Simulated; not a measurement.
## Ligand exchange: Sc(CH3)2(NH2) + C2H3F3O → Sc(CH3)2(OH) + C2H4F3N

Gas-phase species: Sc(CH3)2(NH2), singlet; C2H3F3O (2,2,2-trifluoroethanol) `OCC(F)(F)F`, singlet; Sc(CH3)2(OH), singlet; C2H4F3N `NCC(F)(F)F`, singlet. The partners trade NH2 for OH: Sc–NH2 and C–OH bonds give way to Sc–OH and C–NH2.

Shapes, held fixed at every level: PBE0-D4/def2-TZVP. Flexible molecules stand in one conformer, not always the lowest. Programs: an electronic-structure code. Electronic energies: no zero-point or thermal term.

| level | kind | ΔE (kJ/mol) | less CCSD(T)/def2-TZVPP |
| --- | --- | --- | --- |
| PBE-D4/def2-TZVPP | GGA | -79.9 | +9.7 |
| PBE0-D4/def2-TZVPP | global hybrid | -84.6 | +5.0 |
| wB97X-V/def2-TZVPP | range-separated hybrid | -89.2 | +0.4 |
| MP2/def2-TZVPP | perturbation theory | -94.4 | -4.8 |
| CCSD(T)/def2-SVP | coupled cluster or CI | -102.2 | -12.6 |
| CCSD/def2-SVP | coupled cluster or CI | -102.8 | -13.2 |
| CCSD/def2-TZVPP | coupled cluster or CI | -90.6 | -1.0 |
| CCSD(T)/def2-TZVPP | coupled cluster or CI | -89.6 | 0.0 |

The highest level, CCSD(T)/def2-TZVPP, gives ΔE = -89.6 kJ/mol; the levels span -102.8 to -79.9. The column of differences is taken from that level and isn't an error. No measured value is set beside it here. Outer-core shells of Sc are correlated, in sets that cover them unevenly.

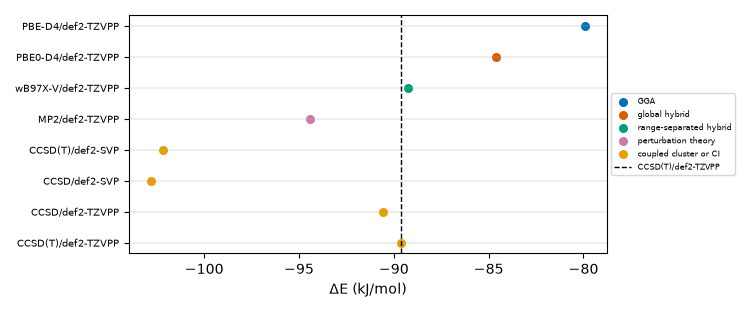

The values of the table, level by level.

Run times: 22 timed runs behind this (inputs of 9 to 12 atoms) needed 0.75 s to 4.2 min of wall time each (median 5.3 s), on 4 threads of various AMD EPYC, Arm Neoverse and Intel Xeon processors. Among them: PBE-D4/def2-TZVPP single point (4 runs), 0.75 to 3.3 s each; CCSD(T)/def2-TZVPP single point (4 runs), 45 s to 4.2 min each. Each time covers all that its run computed. The hosts were shared with other jobs. The program was a development build.
